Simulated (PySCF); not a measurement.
## Electronic structure of C2H13FSi5 in real space

Input file:

```
{"job": {"kind": "nmr", "xc": "PBE0", "basis": "pcSseg-1"}, "charge": 0, "multiplicity": 1}
F      1.571927    -1.017158    -1.632254
Si     1.200039    -1.657822    -0.178864
C      1.805706    -0.394731     1.108354
Si     2.007740     1.403865     0.484584
Si     0.034659     2.153166    -0.477791
Si    -1.929434     1.070504     0.126533
C     -2.107714    -0.593455    -0.795260
Si    -1.070571    -2.051633    -0.143376
H      2.073283    -2.834820    -0.178738
H      1.120188    -0.396627     1.957332
H      2.766098    -0.718743     1.509159
H      2.416734     2.200573     1.657144
H      3.173371     1.417771    -0.409603
H      0.160955     2.132738    -1.945915
H     -0.118099     3.591284    -0.185567
H     -1.990183     0.779258     1.571507
H     -3.155642     1.839931    -0.150306
H     -1.866773    -0.433422    -1.847653
H     -3.156244    -0.892154    -0.774681
H     -1.513933    -2.335158     1.232478
H     -1.431027    -3.246426    -0.927554
```

Command:

```sh
OMP_NUM_THREADS=1 python probes_run.py task.json out
```

Geometry: GFN2-xTB.

Level of theory: PBE0/pcSseg-1, SCF density, gas phase, non-relativistic (PySCF 2.14.0).

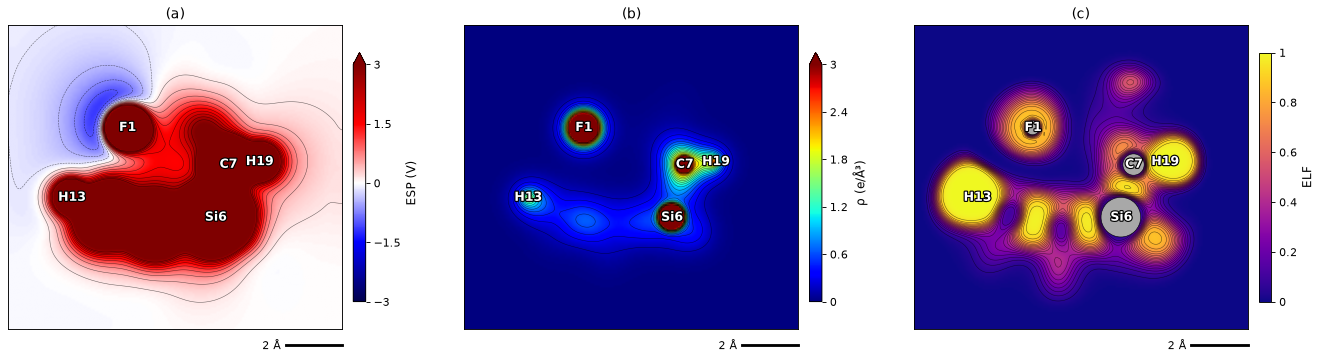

Figure 1. (a) molecular electrostatic potential; (b) electron density; (c) electron localisation function on the plane of atoms Si6, C7 and H19. Grey discs cover the atomic cores in the ELF map.

Question: Interpret the plot.

Answer:
- The plane passes through F, Si, C and H nuclei.
- C–Si (1.91 Å): ρ at the midpoint is about 0.87 e/Å³; the ELF peaks at about 0.95 between the atoms (localised, covalent bonding).
- C–H (1.09 Å): the density is about 1.9 e/Å³ at the midpoint; the ELF climbs to about 1 towards the hydrogen, as it does in any bond to H (a covalent bond by its length).
- The ELF also peaks beside F1, away from the bonds: lone-pair regions.
- In this plane, outside the dense part of the molecule, the potential is most negative (−1.2 V) near F1.

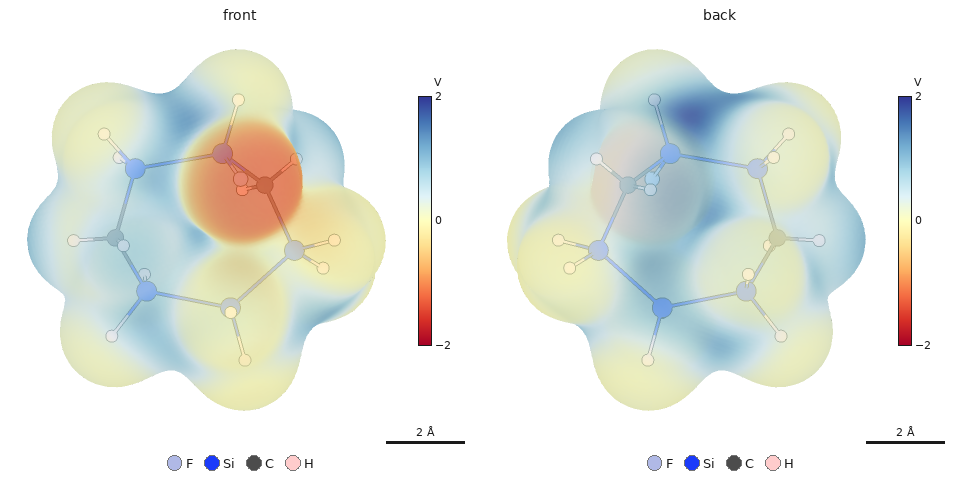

Figure 2. The electrostatic potential painted on the density surface at 0.002 e/bohr³, seen from the front and from behind; the colour scale runs from red (negative) to blue (positive).

Question: Where is the surface potential most negative and most positive?

Answer: The most negative region (about −1.2 V) lies over F1, the most positive (about +1.6 V) over Si2.

Question: What dipole moment does the calculation give?

Answer: Its dipole moment is 1.55 D.

Time and hardware: the PBE0/pcSseg-1 NMR shielding run behind this (21 atoms in its input) took 95 s of wall time on one thread of Arm Neoverse V1, with a peak memory of 1.1 GiB. The host was shared with other jobs.
